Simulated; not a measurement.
CH3AlSiSn

```yaml
atoms:
  - { symbol: C, position_ang: [1.4703, 1.1629, 0.0713] }
  - { symbol: Al, position_ang: [0.9631, 2.9860, -0.6240] }
  - { symbol: Si, position_ang: [0.1666, 0.3141, -1.1096] }
  - { symbol: Sn, position_ang: [-1.0599, 2.1998, -2.4947] }
  - { symbol: H, position_ang: [1.3487, 0.9559, 1.1547] }
  - { symbol: H, position_ang: [2.4889, 0.8318, -0.2295] }
  - { symbol: H, position_ang: [-1.1674, 1.2216, -0.5968] }
```

Geometry: BLYP-D3(BJ)/def2-SVP; core potentials replace the inner electrons of Sn.

Method: isolated molecule in a Gaussian basis; Kohn-Sham density functional theory, functional PBE0.

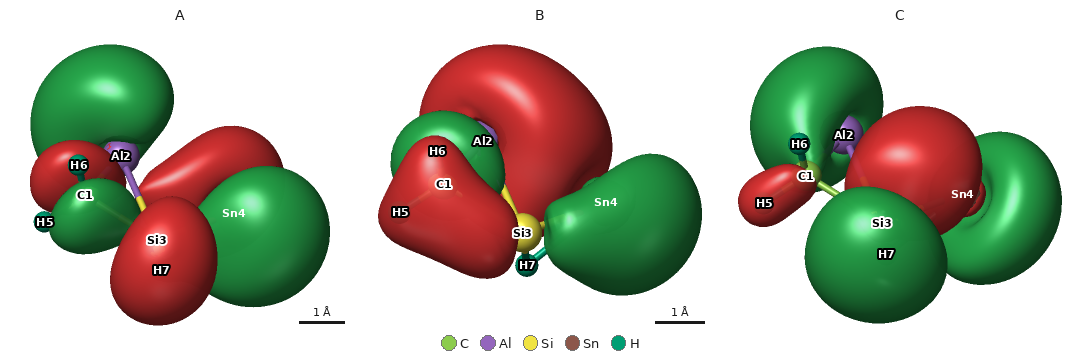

Figure 1. Three frontier orbitals at ±0.06 Å⁻³ᐟ² (green and red are the two phases), in no order.

### Order the three orbitals by energy and name them.

B is the HOMO−1 (−6.42 eV). By Hirshfeld shares it lies mainly on Al2 (about 40 %), Sn4 (about 30 %), C1 (about 20 %) and Si3 (about 5 %). C is the HOMO (−5.37 eV). By Hirshfeld shares it lies mainly on Si3 (about 35 %), Sn4 (about 35 %) and Al2 (about 25 %). A is the LUMO (−2.50 eV). It lies mainly on Sn4 (about 40 %), Al2 (about 30 %), Si3 (about 15 %) and C1 (about 10 %).

### What is the HOMO–LUMO gap?

2.87 eV between the orbital energies.

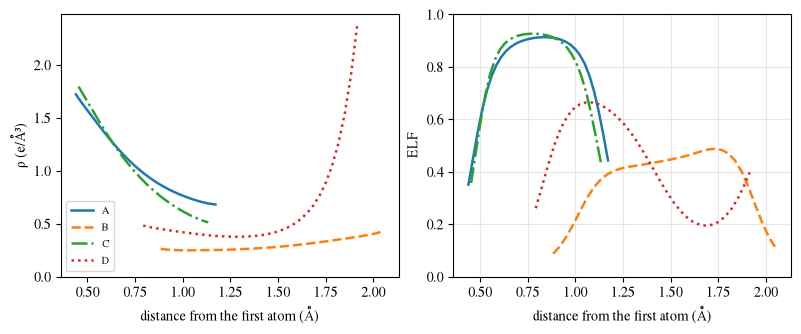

Figure 2. Electron density and electron localisation function along straight lines between neighbouring atoms. The curves leave out the atomic cores.

### Which curve belongs to which contact (Al–Si, C–Al, C–Si and Si–Sn)? The first atom named is at distance zero.

Curve A: C–Si (1.95 Å): the density is about 0.78 e/Å³ at the midpoint; the ELF peaks at about 0.90 between the atoms; a covalent bond. Curve B: Al–Si (2.83 Å): ρ at the midpoint is about 0.27 e/Å³; the ELF is about 0.45 at the midpoint. Curve C: C–Al (2.02 Å): ρ at the midpoint is about 0.61 e/Å³; the ELF peaks at about 0.95 between the atoms: a polar covalent bond. Curve D: Si–Sn (2.64 Å): ρ at the midpoint is about 0.38 e/Å³; the ELF peaks at about 0.65 in the valence shell of Si, 1.1 Å from its nucleus, and drops to about 0.20 between the two atoms.

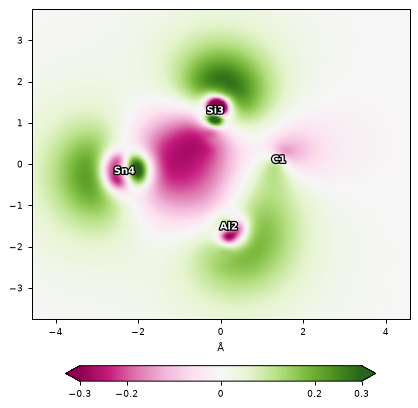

Figure 3. The HOMO on the plane of atoms C1, Al2 and Si3 (values in Å⁻³ᐟ²; the overall sign is arbitrary).

### Where does this orbital lie, and at what energy?

It lies mainly on Si3 (about 35 %), Sn4 (about 35 %) and Al2 (about 25 %). Its energy is −5.37 eV.

Timing: the run behind this (7 atoms in its input) took 16 s (wall time) on one thread of Arm Neoverse V1. Command: `dft run input.yaml --threads 1 --pin off --max-ram 2610MiB --events-out events.jsonl --progress --plain --runs-dir runs`. The host was shared, so the time is rough. The program was a development build.
